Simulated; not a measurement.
## C2H2F2Si: geometry relaxation

The run: geometry relaxation of C2H2F2Si. Method and program: r2SCAN/def2-SVP, RKS.

Figures and captions count atoms from 1; the log counts them from 0 in places.

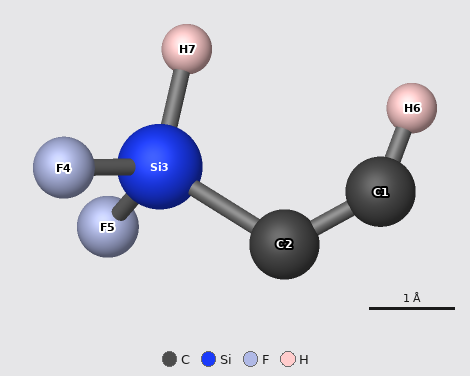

The starting structure (ball-and-stick view, seen at a tilt; atoms are numbered from 1 in the order of the input).

The input
```yaml
crystal:
  periodic: [false, false, false]
  atoms:
    - {symbol: C, position_ang: [0.855200, 0.475100, 1.494400]}
    - {symbol: C, position_ang: [0.948700, 0.119800, 0.241900]}
    - {symbol: Si, position_ang: [-0.602400, -0.240700, -0.691900]}
    - {symbol: F, position_ang: [-0.572000, -1.723000, -1.260300]}
    - {symbol: F, position_ang: [-0.719900, 0.713400, -1.955600]}
    - {symbol: H, position_ang: [0.063700, 0.635800, 2.215100]}
    - {symbol: H, position_ang: [-1.802600, -0.074200, 0.146400]}
basis:
  gaussian:
    orbitals: def2-SVP
hamiltonian:
  xc: {name: r2SCAN}
relax: {}
```

Run on 1 thread of Arm Neoverse V2, 24 GiB of memory available, shared host.

Command:
```bash
dft run job.yaml --threads 1 --pin off --max-ram 3480MiB --events-out events.jsonl --progress --plain --runs-dir runs
```

Output
```
The last accepted step is kept in runs//last_step.txt (removed where the run ends without a failure and the disk answers)
Functional definition: r2SCAN
  name "r2SCAN"
  parameter k0 = 0.174
  parameter k1 = 0.065
  parameter a1 = 4.9479
  exchange = r2scan_x(k0 = k0, k1 = k1, a1 = a1)
  correlation = r2scan_c
924 factors; their error is unknown
mean field evaluation 1: about -15400.4374 eV, gradient 4.9e1 eV
mean field evaluation 2: about -15396.2622 eV, gradient 7.0e1 eV
mean field evaluation 4: about -15404.8965 eV, gradient 1.2e1 eV
mean field evaluation 8: about -15405.2043 eV, gradient 1.3e-1 eV
mean field evaluation 16: about -15405.2043 eV, gradient 1.1e-5 eV
mean field -15405.20430764 eV, -566.1308162831 hartree, gradient 1.1e-5 eV, S^2 0.000000; 0 other end points of the search recorded, 0 dependent functions left out
the calculation of the forces begins
reference -15405.20431530 eV, -566.1308165646 hartree; 23, 23 occupied and 61, 61 virtual orbitals, 924 factors
relax step   1: F+E_penalty+E_count = -15405.20430764 eV  Δ(F+E_penalty+E_count) = +0.000e0 eV  max|allowed force component| = 6.027e0 eV/Å  Δτ_max = 0.0000 Å  (27 SCF iters, accepted)
these checks for a lower state are left out or cut short: starts, cluster_reference, orbital_swaps, neighbouring_geometries, increment
924 factors; their error is unknown
mean field -15405.73985839 eV, -566.1504974103 hartree, gradient 2.1e-5 eV, S^2 0.000000; 0 other end points of the search recorded, 0 dependent functions left out
the calculation of the forces begins
reference -15405.73986610 eV, -566.1504976936 hartree; 23, 23 occupied and 61, 61 virtual orbitals, 924 factors
relax step   2: F+E_penalty+E_count = -15405.73985839 eV  Δ(F+E_penalty+E_count) = -5.356e-1 eV  max|allowed force component| = 1.639e0 eV/Å  Δτ_max = 0.1958 Å  (30 SCF iters, accepted)
these checks for a lower state are left out or cut short: starts, cluster_reference, orbital_swaps, neighbouring_geometries, increment
924 factors; their error is unknown
mean field -15406.02106272 eV, -566.1608314789 hartree, gradient 1.1e-5 eV, S^2 0.000000; 0 other end points of the search recorded, 0 dependent functions left out
the calculation of the forces begins
reference -15406.02107055 eV, -566.1608317666 hartree; 23, 23 occupied and 61, 61 virtual orbitals, 924 factors
relax step   3: F+E_penalty+E_count = -15406.02106272 eV  Δ(F+E_penalty+E_count) = -2.812e-1 eV  max|allowed force component| = 1.910e0 eV/Å  Δτ_max = 0.1996 Å  (30 SCF iters, accepted)
these checks for a lower state are left out or cut short: starts, cluster_reference, orbital_swaps, neighbouring_geometries, increment
924 factors; their error is unknown
mean field evaluation 32: about -15406.2853 eV, gradient 1.0e-1 eV
mean field -15406.22681156 eV, -566.1683926093 hartree, gradient 1.0e-5 eV, S^2 0.000000; 0 other end points of the search recorded, 0 dependent functions left out
the calculation of the forces begins
reference -15406.22681946 eV, -566.1683928994 hartree; 23, 23 occupied and 61, 61 virtual orbitals, 924 factors
relax step   4: F+E_penalty+E_count = -15406.22681156 eV  Δ(F+E_penalty+E_count) = -2.057e-1 eV  max|allowed force component| = 1.544e0 eV/Å  Δτ_max = 0.1973 Å  (30 SCF iters, accepted)
these checks for a lower state are left out or cut short: starts, cluster_reference, orbital_swaps, neighbouring_geometries, increment
924 factors; their error is unknown
mean field -15406.41581325 eV, -566.1753382934 hartree, gradient 2.6e-5 eV, S^2 0.000000; 0 other end points of the search recorded, 0 dependent functions left out
the calculation of the forces begins
reference -15406.41582120 eV, -566.1753385855 hartree; 23, 23 occupied and 61, 61 virtual orbitals, 924 factors
relax step   5: F+E_penalty+E_count = -15406.41581325 eV  Δ(F+E_penalty+E_count) = -1.890e-1 eV  max|allowed force component| = 9.897e-1 eV/Å  Δτ_max = 0.2000 Å  (28 SCF iters, accepted)
these checks for a lower state are left out or cut short: starts, cluster_reference, orbital_swaps, neighbouring_geometries, increment
924 factors; their error is unknown
mean field -15406.56528329 eV, -566.1808312158 hartree, gradient 1.9e-5 eV, S^2 0.000000; 0 other end points of the search recorded, 0 dependent functions left out
the calculation of the forces begins
reference -15406.56529129 eV, -566.1808315100 hartree; 23, 23 occupied and 61, 61 virtual orbitals, 924 factors
relax step   6: F+E_penalty+E_count = -15406.56528329 eV  Δ(F+E_penalty+E_count) = -1.495e-1 eV  max|allowed force component| = 6.719e-1 eV/Å  Δτ_max = 0.2000 Å  (35 SCF iters, accepted)
these checks for a lower state are left out or cut short: starts, cluster_reference, orbital_swaps, neighbouring_geometries, increment
924 factors; their error is unknown
mean field -15406.66777957 eV, -566.1845978845 hartree, gradient 1.6e-5 eV, S^2 0.000000; 0 other end points of the search recorded, 0 dependent functions left out
the calculation of the forces begins
reference -15406.66778767 eV, -566.1845981825 hartree; 23, 23 occupied and 61, 61 virtual orbitals, 924 factors
relax step   7: F+E_penalty+E_count = -15406.66777957 eV  Δ(F+E_penalty+E_count) = -1.025e-1 eV  max|allowed force component| = 4.121e-1 eV/Å  Δτ_max = 0.2000 Å  (35 SCF iters, accepted)
these checks for a lower state are left out or cut short: starts, cluster_reference, orbital_swaps, neighbouring_geometries, increment
924 factors; their error is unknown
mean field evaluation 64: about -15406.6992 eV, gradient 8.8e-2 eV
mean field -15406.69920088 eV, -566.1857525965 hartree, gradient 1.4e-5 eV, S^2 0.000000; 0 other end points of the search recorded, 0 dependent functions left out
the calculation of the forces begins
reference -15406.69920901 eV, -566.1857528951 hartree; 23, 23 occupied and 61, 61 virtual orbitals, 924 factors
relax step   8: F+E_penalty+E_count = -15406.69920088 eV  Δ(F+E_penalty+E_count) = -3.142e-2 eV  max|allowed force component| = 1.483e-1 eV/Å  Δτ_max = 0.1912 Å  (35 SCF iters, accepted)
these checks for a lower state are left out or cut short: starts, cluster_reference, orbital_swaps, neighbouring_geometries, increment
924 factors; their error is unknown
mean field -15406.70263021 eV, -566.1858786223 hartree, gradient 1.4e-5 eV, S^2 0.000000; 0 other end points of the search recorded, 0 dependent functions left out
the calculation of the forces begins
reference -15406.70263833 eV, -566.1858789206 hartree; 23, 23 occupied and 61, 61 virtual orbitals, 924 factors
relax step   9: F+E_penalty+E_count = -15406.70263021 eV  Δ(F+E_penalty+E_count) = -3.429e-3 eV  max|allowed force component| = 1.872e-1 eV/Å  Δτ_max = 0.0204 Å  (30 SCF iters, accepted)
these checks for a lower state are left out or cut short: starts, cluster_reference, orbital_swaps, neighbouring_geometries, increment
924 factors; their error is unknown
mean field -15406.70284191 eV, -566.1858864018 hartree, gradient 1.4e-5 eV, S^2 0.000000; 0 other end points of the search recorded, 0 dependent functions left out
the calculation of the forces begins
reference -15406.70285002 eV, -566.1858867001 hartree; 23, 23 occupied and 61, 61 virtual orbitals, 924 factors
relax step  10: F+E_penalty+E_count = -15406.70284191 eV  Δ(F+E_penalty+E_count) = -2.117e-4 eV  max|allowed force component| = 4.203e-2 eV/Å  Δτ_max = 0.0053 Å  (32 SCF iters, accepted)
these checks for a lower state are left out or cut short: starts, cluster_reference, orbital_swaps, neighbouring_geometries, increment
924 factors; their error is unknown
mean field -15406.70284717 eV, -566.1858865953 hartree, gradient 2.7e-5 eV, S^2 0.000000; 0 other end points of the search recorded, 0 dependent functions left out
the calculation of the forces begins
reference -15406.70285529 eV, -566.1858868935 hartree; 23, 23 occupied and 61, 61 virtual orbitals, 924 factors
relax step  11: F+E_penalty+E_count = -15406.70284717 eV  Δ(F+E_penalty+E_count) = -5.264e-6 eV  max|allowed force component| = 1.789e-2 eV/Å  Δτ_max = 0.0019 Å  (23 SCF iters, accepted)
these checks for a lower state are left out or cut short: starts, cluster_reference, orbital_swaps, neighbouring_geometries, increment
924 factors; their error is unknown
mean field -15406.70285704 eV, -566.1858869581 hartree, gradient 6.8e-5 eV, S^2 0.000000; 0 other end points of the search recorded, 0 dependent functions left out
the calculation of the forces begins
reference -15406.70286516 eV, -566.1858872564 hartree; 23, 23 occupied and 61, 61 virtual orbitals, 924 factors
relax step  12: F+E_penalty+E_count = -15406.70285704 eV  Δ(F+E_penalty+E_count) = -9.873e-6 eV  max|allowed force component| = 6.009e-4 eV/Å  Δτ_max = 0.0011 Å  (20 SCF iters, accepted)
924 factors; their error is unknown
mean field evaluation 96: about -15396.5841 eV, gradient 7.3e1 eV
```

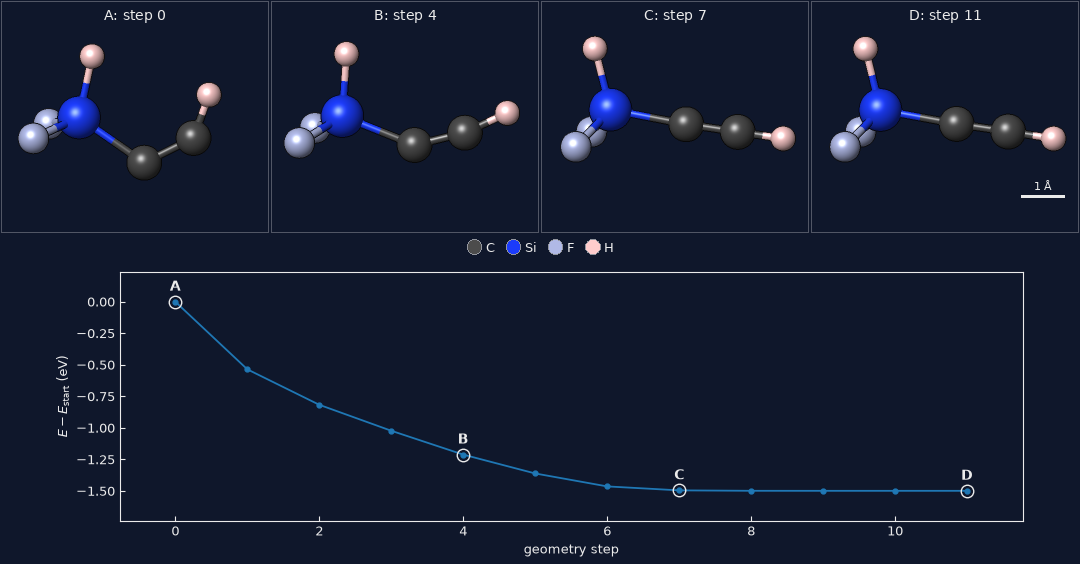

Frames of the relaxation (ball-and-stick view, seen at a tilt) above the curves, on which the letters mark them (the first geometry is step 0 here and step 1 in the log).

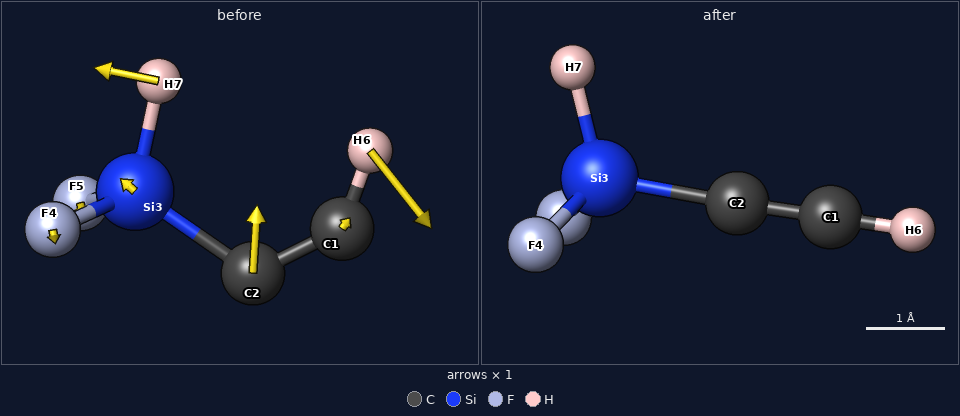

Before (left) and after (right) the relaxation, at one scale (ball-and-stick view, seen at a tilt). The yellow arrows give the displacements, at true length. The largest move after the best rigid fit is that of H6, 1.30 Å. By element the largest moves are H 1.30 Å, C 0.91 Å, Si 0.27 Å, F 0.20 Å. Among the contacts that change: C1–C2 1.305 → 1.220 Å, C2–Si3 1.846 → 1.814 Å, Si3–F4 1.588 → 1.611 Å, C1–H6 1.082 → 1.077 Å. Among the angles that change: C1–C2–Si3 118.6° → 178.1°, C2–C1–H6 137.0° → 179.6°. Over 11 geometry steps the energy falls by 1.499 eV. The largest force component goes from 6 to 0.0006 eV/Å. (Atoms are counted from 1 in the order of the input.)

```
mean field -15406.70285704 eV, -566.1858869581 hartree, gradient 6.8e-5 eV, S^2 0.000000; 1 other end points of the search recorded, 0 dependent functions left out
the calculation of the forces begins
reference -15406.70286516 eV, -566.1858872564 hartree; 23, 23 occupied and 61, 61 virtual orbitals, 924 factors
Total energy: -15406.70286516 eV, -566.1858872564 hartree
Atom 0 at     0.726940     0.517746     1.668868 Å, force     0.000329    -0.000047    -0.000300 eV/Å
Atom 1 at     0.124703     0.191419     0.659126 Å, force     0.000074     0.000108     0.000437 eV/Å
Atom 2 at    -0.823833    -0.288265    -0.811422 Å, force     0.000113    -0.000167    -0.000601 eV/Å
Atom 3 at    -0.344373    -1.748373    -1.295520 Å, force    -0.000204     0.000322     0.000092 eV/Å
Atom 4 at    -0.498146     0.740309    -2.008129 Å, force    -0.000168    -0.000241     0.000256 eV/Å
Atom 5 at     1.264214     0.805066     2.556382 Å, force    -0.000232     0.000028     0.000156 eV/Å
Atom 6 at    -2.278806    -0.311703    -0.579305 Å, force     0.000089    -0.000003    -0.000040 eV/Å
Dipole moment:    -0.022753     0.131608     0.464541 e Å
```

Trajectory as extended XYZ (Å, eV, eV/Å), 12 frames, from step=1 to step=12
```
7
Properties=species:S:1:pos:R:3:forces:R:3 step=1 energy=-15405.20431
C     0.8552    0.4751    1.4944   -0.7361  -1.7796  -6.0269
C     0.9487    0.1198    0.2419   -0.8206   1.4483   5.1931
Si   -0.6024   -0.2407   -0.6919    0.8695   0.2019   0.5376
F    -0.5720   -1.7230   -1.2603   -0.0116  -0.8690  -0.1973
F    -0.7199    0.7134   -1.9556   -0.1012   0.6291  -0.6256
H     0.0637    0.6358    2.2151    0.7834   0.3634   1.1015
H    -1.8026   -0.0742    0.1464    0.0166   0.0058   0.0177
7
Properties=species:S:1:pos:R:3:forces:R:3 step=2 energy=-15405.73986
C     0.8346    0.4691    1.4771   -1.6386  -0.2647  -0.5784
C     0.8598    0.1267    0.2840   -0.3928   0.2428   0.9203
Si   -0.6178   -0.2529   -0.7310    0.6555   0.1204   0.2923
F    -0.5600   -1.7470   -1.2932   -0.0008  -0.4671  -0.1299
F    -0.7095    0.7174   -1.9966   -0.0482   0.3262  -0.3570
H     0.1914    0.6837    2.3556    1.4699   0.0621  -0.0885
H    -1.8278   -0.0908    0.0941   -0.0450  -0.0198  -0.0588
7
Properties=species:S:1:pos:R:3:forces:R:3 step=3 energy=-15406.02106
C     0.7785    0.4680    1.4849   -1.2804   0.4730   1.9101
C     0.7720    0.1300    0.3134   -0.1142  -0.2072  -0.6974
Si   -0.6237   -0.2652   -0.7723    0.0860   0.0235   0.0673
F    -0.5509   -1.7722   -1.3248    0.0509  -0.0855  -0.0891
F    -0.7023    0.7229   -2.0369    0.0438   0.0309  -0.1228
H     0.3399    0.7286    2.4812    1.3096  -0.1755  -0.8821
H    -1.8427   -0.1060    0.0445   -0.0956  -0.0594  -0.1860
7
Properties=species:S:1:pos:R:3:forces:R:3 step=4 energy=-15406.22681
C     0.7360    0.4752    1.5186   -0.6870   0.4028   1.5443
C     0.6888    0.1337    0.3435   -0.1182   0.0160   0.0789
Si   -0.6502   -0.2742   -0.7981   -0.0320  -0.0394  -0.1310
F    -0.5290   -1.7822   -1.3531    0.0347   0.0742  -0.0345
F    -0.6810    0.7187   -2.0670    0.0434  -0.0773   0.0085
H     0.5085    0.7661    2.5765    0.8665  -0.3104  -1.2596
H    -1.9023   -0.1311   -0.0304   -0.1075  -0.0659  -0.2066
7
Properties=species:S:1:pos:R:3:forces:R:3 step=5 energy=-15406.41581
C     0.7478    0.4913    1.5770   -0.4012   0.2727   0.9897
C     0.5698    0.1466    0.4161   -0.2384  -0.0042   0.0399
Si   -0.6896   -0.2829   -0.8200    0.1958  -0.0080  -0.0612
F    -0.5049   -1.7836   -1.3745    0.0884   0.0419  -0.0240
F    -0.6570    0.7122   -2.0859    0.0934  -0.0380  -0.0005
H     0.6964    0.7970    2.6376    0.5250  -0.2424  -0.9224
H    -1.9918   -0.1743   -0.1604   -0.2629  -0.0219  -0.0216
7
Properties=species:S:1:pos:R:3:forces:R:3 step=6 energy=-15406.56528
C     0.7584    0.5060    1.6198   -0.2911   0.1162   0.4759
C     0.4299    0.1610    0.4916   -0.1689   0.0453   0.1865
Si   -0.7390   -0.2884   -0.8290    0.2360   0.0141   0.0022
F    -0.4576   -1.7792   -1.3713    0.0556   0.0463  -0.0016
F    -0.6103    0.7142   -2.0836    0.0598  -0.0333   0.0203
H     0.8943    0.8135    2.6618    0.2819  -0.1748  -0.6719
H    -2.1050   -0.2209   -0.2993   -0.1734  -0.0137  -0.0115
7
Properties=species:S:1:pos:R:3:forces:R:3 step=7 energy=-15406.66778
C     0.7395    0.5145    1.6543   -0.0764   0.0545   0.2087
C     0.2759    0.1756    0.5744    0.0022   0.0488   0.1693
Si   -0.7786   -0.2910   -0.8290    0.0143   0.0047   0.0077
F    -0.4046   -1.7693   -1.3520    0.0370   0.0626   0.0250
F    -0.5580    0.7218   -2.0637    0.0443  -0.0351   0.0502
H     1.0926    0.8183    2.6365    0.0271  -0.1166  -0.4121
H    -2.1961   -0.2637   -0.4305   -0.0486  -0.0189  -0.0488
7
Properties=species:S:1:pos:R:3:forces:R:3 step=8 energy=-15406.69920
C     0.7307    0.5145    1.6572    0.0090   0.0201   0.0655
C     0.1279    0.1888    0.6484   -0.0135   0.0426   0.1483
Si   -0.8308   -0.2876   -0.8083    0.0263   0.0020   0.0027
F    -0.3377   -1.7457   -1.2754   -0.0171  -0.0980  -0.0945
F    -0.4921    0.7493   -1.9907   -0.0256   0.0297  -0.1281
H     1.2600    0.8024    2.5491    0.0235  -0.0010  -0.0074
H    -2.2874   -0.3155   -0.5903   -0.0027   0.0047   0.0135
7
Properties=species:S:1:pos:R:3:forces:R:3 step=9 energy=-15406.70263
C     0.7287    0.5182    1.6702   -0.1142  -0.0606  -0.1872
C     0.1239    0.1917    0.6599    0.0741   0.0448   0.1401
Si   -0.8254   -0.2883   -0.8112    0.0117   0.0036   0.0108
F    -0.3439   -1.7478   -1.2947   -0.0014  -0.0060  -0.0004
F    -0.4977    0.7403   -2.0073   -0.0021   0.0047  -0.0032
H     1.2664    0.8051    2.5564    0.0215   0.0111   0.0340
H    -2.2814   -0.3130   -0.5833    0.0105   0.0025   0.0059
7
Properties=species:S:1:pos:R:3:forces:R:3 step=10 energy=-15406.70284
C     0.7268    0.5178    1.6689    0.0179   0.0088   0.0267
C     0.1256    0.1915    0.6591   -0.0270  -0.0137  -0.0420
Si   -0.8235   -0.2882   -0.8113    0.0000  -0.0001  -0.0004
F    -0.3447   -1.7484   -1.2957    0.0011   0.0010   0.0012
F    -0.4985    0.7402   -2.0083    0.0012  -0.0001   0.0015
H     1.2636    0.8050    2.5564    0.0062   0.0037   0.0114
H    -2.2785   -0.3116   -0.5790    0.0006   0.0005   0.0016
7
Properties=species:S:1:pos:R:3:forces:R:3 step=11 energy=-15406.70285
C     0.7267    0.5177    1.6688    0.0081   0.0038   0.0113
C     0.1237    0.1915    0.6594    0.0060   0.0019   0.0057
Si   -0.8240   -0.2884   -0.8117   -0.0005   0.0016   0.0055
F    -0.3440   -1.7484   -1.2954   -0.0009   0.0005  -0.0011
F    -0.4978    0.7405   -2.0080   -0.0008  -0.0011  -0.0007
H     1.2651    0.8051    2.5563   -0.0124  -0.0059  -0.0179
H    -2.2790   -0.3117   -0.5794    0.0004  -0.0008  -0.0027
7
Properties=species:S:1:pos:R:3:forces:R:3 step=12 energy=-15406.70286
C     0.7269    0.5177    1.6689    0.0003   0.0000  -0.0003
C     0.1247    0.1914    0.6591    0.0001   0.0001   0.0004
Si   -0.8238   -0.2883   -0.8114    0.0001  -0.0002  -0.0006
F    -0.3444   -1.7484   -1.2955   -0.0002   0.0003   0.0001
F    -0.4981    0.7403   -2.0081   -0.0002  -0.0002   0.0003
H     1.2642    0.8051    2.5564   -0.0002   0.0000   0.0002
H    -2.2788   -0.3117   -0.5793    0.0001   0.0000   0.0000
```

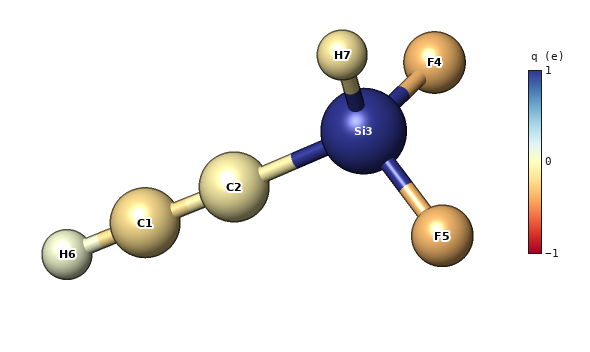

Mulliken charges, as the colour of each atom (ball-and-stick view, seen at a tilt; atoms are numbered from 1 in the order of the input). By element: C −0.19 to −0.08, Si +0.99, F −0.33 and H −0.12 to +0.07 e.

Summary

| quantity | value |
| --- | --- |
| outcome | converged |
| total energy | −566.185887 hartree |
| basis functions | 84 |
| largest force | 0.001 eV/Å |
| SCF solution under orbital rotations | stable |
| dipole moment | 2.32 D |
| wall time | 54 s |
| peak memory | 0.14 GiB |
